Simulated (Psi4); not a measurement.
Single-point calculation, with input and output: COS (charge +1) (part 2 of 2)

The same run, continued: COS, charge +1, multiplicity 2; CCSD(T)/6-31G*, UHF (Psi4 1.11). The geometry is that of the parent species in another charge or spin state. The geometry comes from this level: GFN2-xTB.

Geometry of the input (Å):
```
O  0.9177  0.6827  0.5796
C  0.0927  0.0663  0.0583
S  -1.0104  -0.7490  -0.6379
```

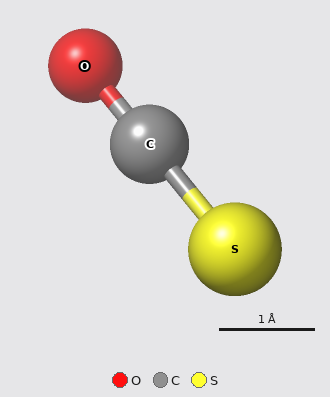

**Figure 1.** The structure (ball-and-stick view, seen at an oblique angle).

Output, continued
```
	IRREP	# MOs	# FZDC	# DOCC	# SOCC	# VIRT	# FZVR
	-----	-----	------	------	------	------	------
	 A	   46	    7	    7	    1	    31	    0
	Transforming integrals...
	IWL integrals will be deleted.
	(OO|OO)...
	Presorting SO-basis two-electron integrals.
	Sorting File: SO Ints (nn|nn) nbuckets = 1
	Constructing frozen core operators
	Starting AA/AB first half-transformation.
	Sorting AA/AB half-transformed integrals.
	Starting BB first half-transformation.
	Sorting BB half-transformed integrals.
	First half integral transformation complete.
	Starting AA second half-transformation.
	Starting AB second half-transformation.
	Starting BB second half-transformation.
	Two-electron integral transformation complete.
	(OO|OV)...
	Starting AA second half-transformation.
	Starting AB second half-transformation.
	Starting BB second half-transformation.
	Two-electron integral transformation complete.
	(OO|VV)...
	Starting AA second half-transformation.
	Starting AB second half-transformation.
	Starting BB second half-transformation.
	Two-electron integral transformation complete.
	(OV|OO)...
	Starting AA/AB first half-transformation.
	Sorting AA/AB half-transformed integrals.
	Starting BB first half-transformation.
	Sorting BB half-transformed integrals.
	First half integral transformation complete.
	Starting AA second half-transformation.
	Starting AB second half-transformation.
	Starting BB second half-transformation.
	Two-electron integral transformation complete.
	(OV|OV)...
	Starting AA second half-transformation.
	Starting AB second half-transformation.
	Starting BB second half-transformation.
	Two-electron integral transformation complete.
	(OV|VV)...
	Starting AA second half-transformation.
	Starting AB second half-transformation.
	Starting BB second half-transformation.
	Two-electron integral transformation complete.
	(VV|OO)...
	Starting AA/AB first half-transformation.
	Sorting AA/AB half-transformed integrals.
	Starting BB first half-transformation.
	Sorting BB half-transformed integrals.
	First half integral transformation complete.
	Starting AA second half-transformation.
	Starting AB second half-transformation.
	Starting BB second half-transformation.
	Two-electron integral transformation complete.
	(VV|OV)...
	Starting AA second half-transformation.
	Starting AB second half-transformation.
	Starting BB second half-transformation.
	Two-electron integral transformation complete.
	(VV|VV)...
	Starting AA second half-transformation.
	Starting AB second half-transformation.
	Starting BB second half-transformation.
	Two-electron integral transformation complete.
	Frozen core energy     =   -532.83429366703149

	Size of irrep 0 of <AB|CD> integrals:      0.216 (MW) /      1.730 (MB)
	Total:                                     0.216 (MW) /      1.730 (MB)

	Size of irrep 0 of <ab|cd> integrals:      0.246 (MW) /      1.968 (MB)
	Total:                                     0.246 (MW) /      1.968 (MB)

	Size of irrep 0 of <Ab|Cd> integrals:      0.984 (MW) /      7.873 (MB)
	Total:                                     0.984 (MW) /      7.873 (MB)

	Size of irrep 0 of <IA|BC> integrals:      0.238 (MW) /      1.907 (MB)
	Total:                                     0.238 (MW) /      1.907 (MB)

	Size of irrep 0 of <ia|bc> integrals:      0.229 (MW) /      1.835 (MB)
	Total:                                     0.229 (MW) /      1.835 (MB)

	Size of irrep 0 of <Ia|Bc> integrals:      0.254 (MW) /      2.032 (MB)
	Total:                                     0.254 (MW) /      2.032 (MB)

	Size of irrep 0 of <iA|bC> integrals:      0.215 (MW) /      1.722 (MB)
	Total:                                     0.215 (MW) /      1.722 (MB)

	Size of irrep 0 of tIjAb amplitudes:       0.056 (MW) /      0.444 (MB)
	Total:                                     0.056 (MW) /      0.444 (MB)

	Nuclear Rep. energy          =     80.18787962329472
	SCF energy                   =   -509.88252581387883
	One-electron energy          =    -97.97615907310147
	Two-electron (AA) energy     =      9.82178120981453
	Two-electron (BB) energy     =      7.49344931088945
	Two-electron (AB) energy     =     23.42481678225786
	Two-electron energy          =     40.74004730296184
	Reference energy             =   -509.88252581387638

	total time  =          1 seconds =       0.02 minutes
            **************************
            *                        *
            *        CCENERGY        *
            *                        *
            **************************

    Nuclear Rep. energy (wfn)     =   80.187879623294720
    SCF energy          (wfn)     = -509.882525813878829
    Reference energy    (file100) = -509.882525813876384

    Input parameters:
    -----------------
    Wave function   =     CCSD_T
    Reference wfn   =     UHF
    Brueckner       =     No
    Memory (Mbytes) =     1600.0
    Maxiter         =    100
    R_Convergence   =     1.0e-07
    E_Convergence   =     1.0e-06
    Restart         =     Yes
    DIIS            =     Yes
    AO Basis        =     NONE
    ABCD            =     NEW
    Cache Level     =     2
    Cache Type      =     LRU
    Print Level     =     1
    Num. of threads =     1
    # Amps to Print =     10
    Print MP2 Amps? =     No
    Analyze T2 Amps =     No
    Print Pair Ener =     No
    Local CC        =     No
    SCS-MP2         =     False
    SCSN-MP2        =     False
    SCS-CCSD        =     False

MP2 correlation energy -0.3748414432224431
                Solving CC Amplitude Equations
                ------------------------------
  Iter             Energy              RMS        T1Diag      D1Diag    New D1Diag    D2Diag
  ----     ---------------------    ---------   ----------  ----------  ----------   --------
     0        -0.374841443222443    0.000e+00    0.000000    0.000000    0.000000    0.000000
     1        -0.377817167443110    1.201e-01    0.026792    0.000000    0.000000    0.000000
     2        -0.395424176879011    4.760e-02    0.031969    0.000000    0.000000    0.000000
     3        -0.403183281653507    3.314e-02    0.045078    0.000000    0.000000    0.000000
     4        -0.403972420888158    1.323e-02    0.050784    0.000000    0.000000    0.000000
     5        -0.404044490693186    6.026e-03    0.052989    0.000000    0.000000    0.000000
     6        -0.404197969637945    2.654e-03    0.053543    0.000000    0.000000    0.000000
     7        -0.404262109300543    1.452e-03    0.053859    0.000000    0.000000    0.000000
     8        -0.404291511974931    6.341e-04    0.053940    0.000000    0.000000    0.000000
     9        -0.404286495037278    2.656e-04    0.053981    0.000000    0.000000    0.000000
    10        -0.404284908699898    9.445e-05    0.053984    0.000000    0.000000    0.000000
    11        -0.404285013434349    3.261e-05    0.053989    0.000000    0.000000    0.000000
    12        -0.404285308381055    1.162e-05    0.053989    0.000000    0.000000    0.000000
    13        -0.404285437717137    4.617e-06    0.053990    0.000000    0.000000    0.000000
    14        -0.404285473719711    2.165e-06    0.053990    0.000000    0.000000    0.000000
    15        -0.404285473269030    1.034e-06    0.053990    0.000000    0.000000    0.000000
    16        -0.404285495956479    4.580e-07    0.053990    0.000000    0.000000    0.000000
    17        -0.404285500327350    1.920e-07    0.053990    0.000000    0.000000    0.000000
    18        -0.404285498309969    7.390e-08    0.053990    0.000000    0.000000    0.000000

    Iterations converged.

    Largest TIA Amplitudes:
              3   0        -0.1164200304
              4   1        -0.0846596264
              3   9         0.0271860456
              4   8         0.0209600011
              2   7        -0.0119089332
              2   2         0.0105353289
              2   3         0.0100625072
              5   2         0.0093915770
              6   0         0.0089888475
              3  13         0.0082498107

    Largest Tia Amplitudes:
              5   2         0.1115279840
              5   0         0.0506060911
              3   1        -0.0474910445
              5  19        -0.0277565656
              5  15        -0.0211217130
              5   7         0.0207096711
              3  10         0.0147685819
              1   3        -0.0143580116
              5  24         0.0125580692
              2   3         0.0112265372

    Largest TIJAB Amplitudes:
      7   6   1   0        -0.0349273977
      7   5   2   1        -0.0308127022
      6   5   2   0        -0.0295231306
      7   6  12  11        -0.0261703828
      4   3   1   0        -0.0237614215
      7   6   6   4        -0.0162643644
      6   5  13   2         0.0142695792
      7   5   5   1        -0.0142178995
      7   5  14   2        -0.0139161692
      4   3  21  20         0.0138664129

    Largest Tijab Amplitudes:
      6   5   1   0        -0.0442425569
      5   3   2   1        -0.0370150326
      6   4   3   1        -0.0301235750
      5   3   1   0         0.0249792529
      6   4   5   1        -0.0146225857
      5   3  22  21         0.0141609132
      5   1   4   0         0.0134079873
      5   2   9   2         0.0127172738
      6   4  14   3        -0.0125263396
      3   2   9   1         0.0116662866

    Largest TIjAb Amplitudes:
      3   5   0   2        -0.0829629660
      7   6   1   1        -0.0678822900
      4   3   1   1        -0.0599255230
      3   5   0   0        -0.0596572780
      6   5   0   0        -0.0589408652
      4   5   1   2        -0.0529753896
      6   6   0   1        -0.0462670316
      7   5   1   0        -0.0440280118
      5   4   2   3        -0.0413549247
      3   3   0   1        -0.0380078056

    SCF energy       (wfn)                    = -509.882525813878829
    Reference energy (file100)                = -509.882525813876384

    Opposite-spin MP2 correlation energy      =   -0.271452857980578
    Same-spin MP2 correlation energy          =   -0.103388585241865
    Singles MP2 correlation energy            =   -0.000000000000000
    MP2 correlation energy                    =   -0.374841443222443
      * MP2 total energy                      = -510.257367257098849

    Opposite-spin CCSD correlation energy     =   -0.311200204179072
    Same-spin CCSD correlation energy         =   -0.093085294130897
    Singles CCSD correlation energy           =    0.000000000000000
    CCSD correlation energy                   =   -0.404285498309969
      * CCSD total energy                     = -510.286811312186330

            **************************
            *                        *
            *        CCTRIPLES       *
            *                        *
            **************************

    Wave function   =    CCSD_T
    Reference wfn   =      UHF

    Nuclear Rep. energy (wfn)                =   80.187879623294720
    SCF energy          (wfn)                = -509.882525813878829
    Reference energy    (file100)            = -509.882525813876384
    CCSD energy         (file100)            =   -0.404285498309969
    Total CCSD energy   (file100)            = -510.286811312186330

    Number of ijk index combinations:
    Spin Case AAA:                                  56
    Spin Case BBB:                                  35
    Spin Case AAB:                                 196
    Spin Case ABB:                                 168
    AAA (T) energy                             =   -0.000360911615350
    BBB (T) energy                             =   -0.000421199483540
    AAB (T) energy                             =   -0.007846536813322
    ABB (T) energy                             =   -0.008308779146319
    (T) energy                                   =   -0.016937427058531
      * CCSD(T) total energy                     = -510.303748739244895

    Psi4 run time: 0:00:13.12
```

Key numbers

- outcome: converged
- total energy: −510.303749 hartree
- SCF energy: −509.882526 hartree
- MP2 energy: −510.257367 hartree
- CCSD energy: −510.286811 hartree
- correlation energy: −0.421223 hartree
- (T) correction: −0.016937 hartree
- basis functions: 46
- T1 diagnostic: 0.054
- ⟨S²⟩: 0.904
- hardware: 1 thread of AMD EPYC (Zen 3), 192 GiB of memory available, shared host
- wall time: 15 s
- peak memory: 0.2 GiB

Also noted for this run: large T1; spin contaminated. ⟨S²⟩ is 0.90 against 0.75 for a pure state: the solution is spin-contaminated.
